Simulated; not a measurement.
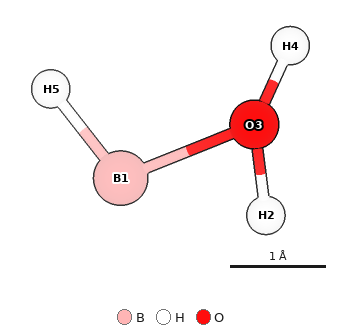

The input geometry (ball-and-stick view, seen on its broad side; atoms are numbered from 1 in the order of the input). Bond lengths as drawn: B–H 1.21 Å, B–O 1.57 Å and H–O 0.99 to 1.06 Å.

Run report: BH₃O, molecular dynamics (part 1 of 5)

The run: molecular dynamics of BH₃O. Method and program: RKS B3LYP/def2-TZVP.

It belongs to a series of runs on one base structure; here: dynamics from the highest image of the converged band. Figures and captions count atoms from 1; the log counts them from 0 in places.

**Input file**
```yaml
crystal:
  periodic: [false, false, false]
  atoms:
    - { symbol: B, position_ang: [-0.243886, 0.135541, 0.219379] }
    - { symbol: H, position_ang: [0.835595, -0.314475, 1.279378] }
    - { symbol: O, position_ang: [1.307414, -0.069267, 0.358215] }
    - { symbol: H, position_ang: [1.815756, -0.716599, -0.184032] }
    - { symbol: H, position_ang: [-0.527979, 0.0129, -0.94614] }
basis:
  gaussian: { orbitals: def2-TZVP }
hamiltonian:
  xc: b3lyp
md:
  timestep: 0.5
  n_steps: 200
  ensemble: nve
  temperature: 300.0
  initial_velocities: maxwell_boltzmann
  seed: 10651
```

Launched with:
```bash
dft run input.yaml --threads 2 --pin off --max-ram 3072MiB --backend cpu --events-out ev --progress --plain --runs-dir out
```

**The program's output**
```
Engine: dft, aarch64-unknown-linux-gnu
Functional definition: B3LYP
  parameter a0 = 0.2
  parameter ax = 0.72
  parameter ac = 0.81
  exchange = (1 - a0 - ax)*slater_x + ax*b88_x + a0*exact_x
  correlation = (1 - ac)*vwn_rpa_c + ac*lyp_c
452 factors; their error is unknown
mean field evaluation 1: about -2765.8423 eV, gradient 4.5e1 eV
mean field evaluation 2: about -2760.9438 eV, gradient 7.1e1 eV
mean field evaluation 4: about -2769.3276 eV, gradient 2.7e0 eV
mean field evaluation 8: about -2769.3489 eV, gradient 2.4e-2 eV
mean field -2769.34888829 eV, -101.7716945126 hartree, gradient 3.2e-5 eV, S^2 0.000000; 0 other end points of the search recorded, 0 dependent functions left out
the calculation of the forces begins
reference -2769.34908981 eV, -101.7717019183 hartree; 8, 8 occupied and 72, 72 virtual orbitals, 452 factors
md step     0: t =     0.00 fs  T =   300.0 K  F+E_penalty+E_count = -2769.34888829 eV  E_kin = 0.116334 eV  conserved = -2769.23255429 eV  (26 SCF iters)
these checks for a lower state are left out or cut short: starts, cluster_reference, orbital_swaps, neighbouring_geometries, increment
452 factors; their error is unknown
mean field evaluation 16: about -2769.3410 eV, gradient 1.2e0 eV
mean field -2769.34173733 eV, -101.7714317195 hartree, gradient 2.6e-5 eV, S^2 0.000000; 0 other end points of the search recorded, 0 dependent functions left out
the calculation of the forces begins
reference -2769.34193947 eV, -101.7714391481 hartree; 8, 8 occupied and 72, 72 virtual orbitals, 452 factors
md step     1: t =     0.50 fs  T =   282.2 K  F+E_penalty+E_count = -2769.34173733 eV  E_kin = 0.109420 eV  conserved = -2769.23231780 eV  (32 SCF iters)
[... from here on the SCF iterations and repeated set-up lines of each step are left out, up to the last step ...]
md step     2: t =     1.00 fs  T =   237.8 K  F+E_penalty+E_count = -2769.32416022 eV  E_kin = 0.092230 eV  conserved = -2769.23192998 eV  (33 SCF iters)
md step     3: t =     1.50 fs  T =   181.7 K  F+E_penalty+E_count = -2769.30197996 eV  E_kin = 0.070451 eV  conserved = -2769.23152945 eV  (32 SCF iters)
md step     4: t =     2.00 fs  T =   129.4 K  F+E_penalty+E_count = -2769.28140290 eV  E_kin = 0.050195 eV  conserved = -2769.23120817 eV  (31 SCF iters)
md step     5: t =     2.50 fs  T =    94.1 K  F+E_penalty+E_count = -2769.26749649 eV  E_kin = 0.036481 eV  conserved = -2769.23101588 eV  (32 SCF iters)
md step     6: t =     3.00 fs  T =    83.4 K  F+E_penalty+E_count = -2769.26331815 eV  E_kin = 0.032342 eV  conserved = -2769.23097664 eV  (33 SCF iters)
md step     7: t =     3.50 fs  T =    99.0 K  F+E_penalty+E_count = -2769.26948441 eV  E_kin = 0.038385 eV  conserved = -2769.23109936 eV  (33 SCF iters)
md step     8: t =     4.00 fs  T =   135.8 K  F+E_penalty+E_count = -2769.28403665 eV  E_kin = 0.052661 eV  conserved = -2769.23137515 eV  (33 SCF iters)
md step     9: t =     4.50 fs  T =   182.8 K  F+E_penalty+E_count = -2769.30264760 eV  E_kin = 0.070887 eV  conserved = -2769.23176078 eV  (33 SCF iters)
md step    10: t =     5.00 fs  T =   225.0 K  F+E_penalty+E_count = -2769.31940479 eV  E_kin = 0.087248 eV  conserved = -2769.23215661 eV  (32 SCF iters)
md step    11: t =     5.50 fs  T =   247.7 K  F+E_penalty+E_count = -2769.32845689 eV  E_kin = 0.096053 eV  conserved = -2769.23240363 eV  (32 SCF iters)
md step    12: t =     6.00 fs  T =   242.8 K  F+E_penalty+E_count = -2769.32647577 eV  E_kin = 0.094137 eV  conserved = -2769.23233887 eV  (33 SCF iters)
md step    13: t =     6.50 fs  T =   214.3 K  F+E_penalty+E_count = -2769.31500869 eV  E_kin = 0.083086 eV  conserved = -2769.23192296 eV  (32 SCF iters)
md step    14: t =     7.00 fs  T =   179.2 K  F+E_penalty+E_count = -2769.30082881 eV  E_kin = 0.069474 eV  conserved = -2769.23135512 eV  (32 SCF iters)
md step    15: t =     7.50 fs  T =   159.3 K  F+E_penalty+E_count = -2769.29277669 eV  E_kin = 0.061778 eV  conserved = -2769.23099846 eV  (32 SCF iters)
md step    16: t =     8.00 fs  T =   168.4 K  F+E_penalty+E_count = -2769.29637303 eV  E_kin = 0.065289 eV  conserved = -2769.23108449 eV  (45 SCF iters)
md step    17: t =     8.50 fs  T =   203.6 K  F+E_penalty+E_count = -2769.31045495 eV  E_kin = 0.078966 eV  conserved = -2769.23148893 eV  (30 SCF iters)
md step    18: t =     9.00 fs  T =   250.4 K  F+E_penalty+E_count = -2769.32895025 eV  E_kin = 0.097090 eV  conserved = -2769.23185994 eV  (30 SCF iters)
md step    19: t =     9.50 fs  T =   294.2 K  F+E_penalty+E_count = -2769.34602497 eV  E_kin = 0.114091 eV  conserved = -2769.23193399 eV  (30 SCF iters)
md step    20: t =    10.00 fs  T =   331.3 K  F+E_penalty+E_count = -2769.36014018 eV  E_kin = 0.128455 eV  conserved = -2769.23168557 eV  (30 SCF iters)
md step    21: t =    10.50 fs  T =   369.9 K  F+E_penalty+E_count = -2769.37469846 eV  E_kin = 0.143455 eV  conserved = -2769.23124318 eV  (30 SCF iters)
md step    22: t =    11.00 fs  T =   426.9 K  F+E_penalty+E_count = -2769.39629444 eV  E_kin = 0.165552 eV  conserved = -2769.23074269 eV  (31 SCF iters)
md step    23: t =    11.50 fs  T =   522.0 K  F+E_penalty+E_count = -2769.43266619 eV  E_kin = 0.202413 eV  conserved = -2769.23025369 eV  (33 SCF iters)
md step    24: t =    12.00 fs  T =   675.0 K  F+E_penalty+E_count = -2769.49154034 eV  E_kin = 0.261755 eV  conserved = -2769.22978581 eV  (32 SCF iters)
md step    25: t =    12.50 fs  T =   905.3 K  F+E_penalty+E_count = -2769.58039012 eV  E_kin = 0.351058 eV  conserved = -2769.22933219 eV  (32 SCF iters)
md step    26: t =    13.00 fs  T =  1231.7 K  F+E_penalty+E_count = -2769.70653331 eV  E_kin = 0.477621 eV  conserved = -2769.22891230 eV  (32 SCF iters)
md step    27: t =    13.50 fs  T =  1672.0 K  F+E_penalty+E_count = -2769.87696666 eV  E_kin = 0.648371 eV  conserved = -2769.22859614 eV  (31 SCF iters)
md step    28: t =    14.00 fs  T =  2241.2 K  F+E_penalty+E_count = -2770.09759083 eV  E_kin = 0.869092 eV  conserved = -2769.22849860 eV  (32 SCF iters)
md step    29: t =    14.50 fs  T =  2947.9 K  F+E_penalty+E_count = -2770.37188601 eV  E_kin = 1.143150 eV  conserved = -2769.22873562 eV  (30 SCF iters)
md step    30: t =    15.00 fs  T =  3791.5 K  F+E_penalty+E_count = -2770.69959854 eV  E_kin = 1.470253 eV  conserved = -2769.22934543 eV  (30 SCF iters)
md step    31: t =    15.50 fs  T =  4760.6 K  F+E_penalty+E_count = -2771.07632155 eV  E_kin = 1.846067 eV  conserved = -2769.23025423 eV  (29 SCF iters)
md step    32: t =    16.00 fs  T =  5835.2 K  F+E_penalty+E_count = -2771.49416418 eV  E_kin = 2.262779 eV  conserved = -2769.23138495 eV  (29 SCF iters)
md step    33: t =    16.50 fs  T =  6985.8 K  F+E_penalty+E_count = -2771.94182703 eV  E_kin = 2.708940 eV  conserved = -2769.23288730 eV  (29 SCF iters)
md step    34: t =    17.00 fs  T =  8165.5 K  F+E_penalty+E_count = -2772.40151025 eV  E_kin = 3.166407 eV  conserved = -2769.23510281 eV  (28 SCF iters)
md step    35: t =    17.50 fs  T =  9298.9 K  F+E_penalty+E_count = -2772.84398390 eV  E_kin = 3.605923 eV  conserved = -2769.23806127 eV  (27 SCF iters)
md step    36: t =    18.00 fs  T = 10283.7 K  F+E_penalty+E_count = -2773.22887833 eV  E_kin = 3.987821 eV  conserved = -2769.24105741 eV  (28 SCF iters)
md step    37: t =    18.50 fs  T = 11016.5 K  F+E_penalty+E_count = -2773.51501760 eV  E_kin = 4.271967 eV  conserved = -2769.24305035 eV  (27 SCF iters)
md step    38: t =    19.00 fs  T = 11428.0 K  F+E_penalty+E_count = -2773.67498414 eV  E_kin = 4.431543 eV  conserved = -2769.24344127 eV  (28 SCF iters)
md step    39: t =    19.50 fs  T = 11504.2 K  F+E_penalty+E_count = -2773.70344962 eV  E_kin = 4.461082 eV  conserved = -2769.24236756 eV  (27 SCF iters)
md step    40: t =    20.00 fs  T = 11281.9 K  F+E_penalty+E_count = -2773.61529082 eV  E_kin = 4.374879 eV  conserved = -2769.24041168 eV  (28 SCF iters)
md step    41: t =    20.50 fs  T = 10828.8 K  F+E_penalty+E_count = -2773.43739453 eV  E_kin = 4.199195 eV  conserved = -2769.23819964 eV  (28 SCF iters)
md step    42: t =    21.00 fs  T = 10221.2 K  F+E_penalty+E_count = -2773.19977056 eV  E_kin = 3.963585 eV  conserved = -2769.23618563 eV  (28 SCF iters)
md step    43: t =    21.50 fs  T =  9527.3 K  F+E_penalty+E_count = -2772.92910073 eV  E_kin = 3.694483 eV  conserved = -2769.23461797 eV  (28 SCF iters)
md step    44: t =    22.00 fs  T =  8798.1 K  F+E_penalty+E_count = -2772.64530199 eV  E_kin = 3.411730 eV  conserved = -2769.23357244 eV  (27 SCF iters)
md step    45: t =    22.50 fs  T =  8065.3 K  F+E_penalty+E_count = -2772.36056417 eV  E_kin = 3.127557 eV  conserved = -2769.23300709 eV  (28 SCF iters)
md step    46: t =    23.00 fs  T =  7342.7 K  F+E_penalty+E_count = -2772.08012512 eV  E_kin = 2.847336 eV  conserved = -2769.23278945 eV  (29 SCF iters)
md step    47: t =    23.50 fs  T =  6631.8 K  F+E_penalty+E_count = -2771.80437651 eV  E_kin = 2.571667 eV  conserved = -2769.23270953 eV  (26 SCF iters)
md step    48: t =    24.00 fs  T =  5930.2 K  F+E_penalty+E_count = -2771.53211480 eV  E_kin = 2.299610 eV  conserved = -2769.23250503 eV  (30 SCF iters)
md step    49: t =    24.50 fs  T =  5241.4 K  F+E_penalty+E_count = -2771.26448389 eV  E_kin = 2.032528 eV  conserved = -2769.23195590 eV  (30 SCF iters)
md step    50: t =    25.00 fs  T =  4582.6 K  F+E_penalty+E_count = -2771.00810537 eV  E_kin = 1.777038 eV  conserved = -2769.23106716 eV  (29 SCF iters)
md step    51: t =    25.50 fs  T =  3983.2 K  F+E_penalty+E_count = -2770.77479214 eV  E_kin = 1.544605 eV  conserved = -2769.23018719 eV  (29 SCF iters)
md step    52: t =    26.00 fs  T =  3472.6 K  F+E_penalty+E_count = -2770.57641563 eV  E_kin = 1.346605 eV  conserved = -2769.22981058 eV  (30 SCF iters)
md step    53: t =    26.50 fs  T =  3063.0 K  F+E_penalty+E_count = -2770.41790395 eV  E_kin = 1.187776 eV  conserved = -2769.23012802 eV  (30 SCF iters)
md step    54: t =    27.00 fs  T =  2743.2 K  F+E_penalty+E_count = -2770.29457234 eV  E_kin = 1.063745 eV  conserved = -2769.23082750 eV  (30 SCF iters)
md step    55: t =    27.50 fs  T =  2488.6 K  F+E_penalty+E_count = -2770.19644268 eV  E_kin = 0.965034 eV  conserved = -2769.23140858 eV  (30 SCF iters)
md step    56: t =    28.00 fs  T =  2278.9 K  F+E_penalty+E_count = -2770.11531718 eV  E_kin = 0.883722 eV  conserved = -2769.23159520 eV  (30 SCF iters)
md step    57: t =    28.50 fs  T =  2108.0 K  F+E_penalty+E_count = -2770.04885025 eV  E_kin = 0.817425 eV  conserved = -2769.23142485 eV  (30 SCF iters)
md step    58: t =    29.00 fs  T =  1983.2 K  F+E_penalty+E_count = -2770.00011560 eV  E_kin = 0.769029 eV  conserved = -2769.23108671 eV  (30 SCF iters)
md step    59: t =    29.50 fs  T =  1918.7 K  F+E_penalty+E_count = -2769.97479427 eV  E_kin = 0.744031 eV  conserved = -2769.23076330 eV  (29 SCF iters)
md step    60: t =    30.00 fs  T =  1928.3 K  F+E_penalty+E_count = -2769.97831322 eV  E_kin = 0.747740 eV  conserved = -2769.23057294 eV  (30 SCF iters)
md step    61: t =    30.50 fs  T =  2020.0 K  F+E_penalty+E_count = -2770.01390868 eV  E_kin = 0.783333 eV  conserved = -2769.23057561 eV  (30 SCF iters)
md step    62: t =    31.00 fs  T =  2194.1 K  F+E_penalty+E_count = -2770.08162461 eV  E_kin = 0.850836 eV  conserved = -2769.23078862 eV  (31 SCF iters)
md step    63: t =    31.50 fs  T =  2441.8 K  F+E_penalty+E_count = -2770.17805293 eV  E_kin = 0.946867 eV  conserved = -2769.23118640 eV  (31 SCF iters)
md step    64: t =    32.00 fs  T =  2746.7 K  F+E_penalty+E_count = -2770.29681344 eV  E_kin = 1.065129 eV  conserved = -2769.23168447 eV  (29 SCF iters)
md step    65: t =    32.50 fs  T =  3089.1 K  F+E_penalty+E_count = -2770.43000552 eV  E_kin = 1.197888 eV  conserved = -2769.23211731 eV  (26 SCF iters)
md step    66: t =    33.00 fs  T =  3452.2 K  F+E_penalty+E_count = -2770.57091936 eV  E_kin = 1.338676 eV  conserved = -2769.23224326 eV  (29 SCF iters)
md step    67: t =    33.50 fs  T =  3832.0 K  F+E_penalty+E_count = -2770.71782011 eV  E_kin = 1.485981 eV  conserved = -2769.23183914 eV  (29 SCF iters)
md step    68: t =    34.00 fs  T =  4245.6 K  F+E_penalty+E_count = -2770.87726144 eV  E_kin = 1.646345 eV  conserved = -2769.23091665 eV  (29 SCF iters)
md step    69: t =    34.50 fs  T =  4729.0 K  F+E_penalty+E_count = -2771.06373533 eV  E_kin = 1.833808 eV  conserved = -2769.22992734 eV  (29 SCF iters)
md step    70: t =    35.00 fs  T =  5320.8 K  F+E_penalty+E_count = -2771.29295048 eV  E_kin = 2.063299 eV  conserved = -2769.22965171 eV  (29 SCF iters)
md step    71: t =    35.50 fs  T =  6034.1 K  F+E_penalty+E_count = -2771.57064311 eV  E_kin = 2.339916 eV  conserved = -2769.23072701 eV  (28 SCF iters)
md step    72: t =    36.00 fs  T =  6834.3 K  F+E_penalty+E_count = -2771.88356115 eV  E_kin = 2.650193 eV  conserved = -2769.23336822 eV  (28 SCF iters)
md step    73: t =    36.50 fs  T =  7630.8 K  F+E_penalty+E_count = -2772.19667303 eV  E_kin = 2.959073 eV  conserved = -2769.23760002 eV  (29 SCF iters)
md step    74: t =    37.00 fs  T =  8279.3 K  F+E_penalty+E_count = -2772.45390803 eV  E_kin = 3.210553 eV  conserved = -2769.24335473 eV  (29 SCF iters)
md step    75: t =    37.50 fs  T =  8593.9 K  F+E_penalty+E_count = -2772.58190788 eV  E_kin = 3.332529 eV  conserved = -2769.24937861 eV  (29 SCF iters)
md step    76: t =    38.00 fs  T =  8409.6 K  F+E_penalty+E_count = -2772.51208861 eV  E_kin = 3.261093 eV  conserved = -2769.25099610 eV  (28 SCF iters)
md step    77: t =    38.50 fs  T =  7753.1 K  F+E_penalty+E_count = -2772.24742430 eV  E_kin = 3.006515 eV  conserved = -2769.24090913 eV  (29 SCF iters)
md step    78: t =    39.00 fs  T =  7032.5 K  F+E_penalty+E_count = -2771.94876173 eV  E_kin = 2.727074 eV  conserved = -2769.22168791 eV  (30 SCF iters)
md step    79: t =    39.50 fs  T =  6861.7 K  F+E_penalty+E_count = -2771.87628084 eV  E_kin = 2.660842 eV  conserved = -2769.21543900 eV  (31 SCF iters)
md step    80: t =    40.00 fs  T =  7421.7 K  F+E_penalty+E_count = -2772.10962714 eV  E_kin = 2.877988 eV  conserved = -2769.23163873 eV  (29 SCF iters)
md step    81: t =    40.50 fs  T =  8223.0 K  F+E_penalty+E_count = -2772.43750458 eV  E_kin = 3.188724 eV  conserved = -2769.24878056 eV  (29 SCF iters)
md step    82: t =    41.00 fs  T =  8671.7 K  F+E_penalty+E_count = -2772.61552680 eV  E_kin = 3.362730 eV  conserved = -2769.25279639 eV  (29 SCF iters)
md step    83: t =    41.50 fs  T =  8547.6 K  F+E_penalty+E_count = -2772.56274063 eV  E_kin = 3.314607 eV  conserved = -2769.24813324 eV  (45 SCF iters)
md step    84: t =    42.00 fs  T =  7951.1 K  F+E_penalty+E_count = -2772.32482054 eV  E_kin = 3.083286 eV  conserved = -2769.24153502 eV  (30 SCF iters)
md step    85: t =    42.50 fs  T =  7091.0 K  F+E_penalty+E_count = -2771.98550265 eV  E_kin = 2.749737 eV  conserved = -2769.23576587 eV  (29 SCF iters)
md step    86: t =    43.00 fs  T =  6168.9 K  F+E_penalty+E_count = -2771.62351703 eV  E_kin = 2.392191 eV  conserved = -2769.23132650 eV  (30 SCF iters)
md step    87: t =    43.50 fs  T =  5345.4 K  F+E_penalty+E_count = -2771.30129307 eV  E_kin = 2.072849 eV  conserved = -2769.22844450 eV  (30 SCF iters)
md step    88: t =    44.00 fs  T =  4724.0 K  F+E_penalty+E_count = -2771.05935826 eV  E_kin = 1.831856 eV  conserved = -2769.22750255 eV  (31 SCF iters)
md step    89: t =    44.50 fs  T =  4336.8 K  F+E_penalty+E_count = -2770.91016742 eV  E_kin = 1.681707 eV  conserved = -2769.22846043 eV  (30 SCF iters)
md step    90: t =    45.00 fs  T =  4147.2 K  F+E_penalty+E_count = -2770.83871032 eV  E_kin = 1.608210 eV  conserved = -2769.23050026 eV  (30 SCF iters)
md step    91: t =    45.50 fs  T =  4079.2 K  F+E_penalty+E_count = -2770.81432341 eV  E_kin = 1.581837 eV  conserved = -2769.23248597 eV  (30 SCF iters)
md step    92: t =    46.00 fs  T =  4057.7 K  F+E_penalty+E_count = -2770.80716413 eV  E_kin = 1.573491 eV  conserved = -2769.23367303 eV  (30 SCF iters)
md step    93: t =    46.50 fs  T =  4036.7 K  F+E_penalty+E_count = -2770.79930404 eV  E_kin = 1.565359 eV  conserved = -2769.23394554 eV  (29 SCF iters)
md step    94: t =    47.00 fs  T =  4005.2 K  F+E_penalty+E_count = -2770.78674328 eV  E_kin = 1.553156 eV  conserved = -2769.23358755 eV  (32 SCF iters)
md step    95: t =    47.50 fs  T =  3977.5 K  F+E_penalty+E_count = -2770.77534879 eV  E_kin = 1.542378 eV  conserved = -2769.23297081 eV  (31 SCF iters)
md step    96: t =    48.00 fs  T =  3978.7 K  F+E_penalty+E_count = -2770.77525522 eV  E_kin = 1.542878 eV  conserved = -2769.23237689 eV  (30 SCF iters)
md step    97: t =    48.50 fs  T =  4034.6 K  F+E_penalty+E_count = -2770.79648316 eV  E_kin = 1.564527 eV  conserved = -2769.23195649 eV  (31 SCF iters)
md step    98: t =    49.00 fs  T =  4164.1 K  F+E_penalty+E_count = -2770.84650783 eV  E_kin = 1.614754 eV  conserved = -2769.23175401 eV  (30 SCF iters)
md step    99: t =    49.50 fs  T =  4378.1 K  F+E_penalty+E_count = -2770.92947287 eV  E_kin = 1.697729 eV  conserved = -2769.23174397 eV  (30 SCF iters)
md step   100: t =    50.00 fs  T =  4679.5 K  F+E_penalty+E_count = -2771.04649314 eV  E_kin = 1.814629 eV  conserved = -2769.23186456 eV  (31 SCF iters)
md step   101: t =    50.50 fs  T =  5066.0 K  F+E_penalty+E_count = -2771.19653765 eV  E_kin = 1.964495 eV  conserved = -2769.23204250 eV  (30 SCF iters)
md step   102: t =    51.00 fs  T =  5532.3 K  F+E_penalty+E_count = -2771.37751277 eV  E_kin = 2.145300 eV  conserved = -2769.23221231 eV  (30 SCF iters)
md step   103: t =    51.50 fs  T =  6072.8 K  F+E_penalty+E_count = -2771.58724698 eV  E_kin = 2.354905 eV  conserved = -2769.23234235 eV  (30 SCF iters)
md step   104: t =    52.00 fs  T =  6682.9 K  F+E_penalty+E_count = -2771.82399237 eV  E_kin = 2.591511 eV  conserved = -2769.23248184 eV  (30 SCF iters)
md step   105: t =    52.50 fs  T =  7357.0 K  F+E_penalty+E_count = -2772.08575753 eV  E_kin = 2.852914 eV  conserved = -2769.23284370 eV  (30 SCF iters)
md step   106: t =    53.00 fs  T =  8080.6 K  F+E_penalty+E_count = -2772.36736291 eV  E_kin = 3.133483 eV  conserved = -2769.23387984 eV  (28 SCF iters)
md step   107: t =    53.50 fs  T =  8814.4 K  F+E_penalty+E_count = -2772.65430125 eV  E_kin = 3.418058 eV  conserved = -2769.23624364 eV  (28 SCF iters)
md step   108: t =    54.00 fs  T =  9473.8 K  F+E_penalty+E_count = -2772.91423033 eV  E_kin = 3.673758 eV  conserved = -2769.24047274 eV  (28 SCF iters)
md step   109: t =    54.50 fs  T =  9914.5 K  F+E_penalty+E_count = -2773.09091743 eV  E_kin = 3.844629 eV  conserved = -2769.24628866 eV  (27 SCF iters)
md step   110: t =    55.00 fs  T =  9952.3 K  F+E_penalty+E_count = -2773.11084088 eV  E_kin = 3.859284 eV  conserved = -2769.25155726 eV  (27 SCF iters)
md step   111: t =    55.50 fs  T =  9450.6 K  F+E_penalty+E_count = -2772.91643868 eV  E_kin = 3.664740 eV  conserved = -2769.25169867 eV  (28 SCF iters)
md step   112: t =    56.00 fs  T =  8478.9 K  F+E_penalty+E_count = -2772.53026421 eV  E_kin = 3.287936 eV  conserved = -2769.24232775 eV  (28 SCF iters)
md step   113: t =    56.50 fs  T =  7426.3 K  F+E_penalty+E_count = -2772.10671846 eV  E_kin = 2.879768 eV  conserved = -2769.22695095 eV  (27 SCF iters)
md step   114: t =    57.00 fs  T =  6841.9 K  F+E_penalty+E_count = -2771.87174305 eV  E_kin = 2.653153 eV  conserved = -2769.21859022 eV  (24 SCF iters)
md step   115: t =    57.50 fs  T =  7020.0 K  F+E_penalty+E_count = -2771.94609297 eV  E_kin = 2.722206 eV  conserved = -2769.22388726 eV  (29 SCF iters)
```

Timing: the B3LYP/def2-TZVP dynamics run behind this (5 atoms in its input) needed 1.8 min of wall time on 2 threads of Arm Neoverse V2, with a peak memory of 0.11 GiB. The host was shared, so the time is rough. The program was a development build.
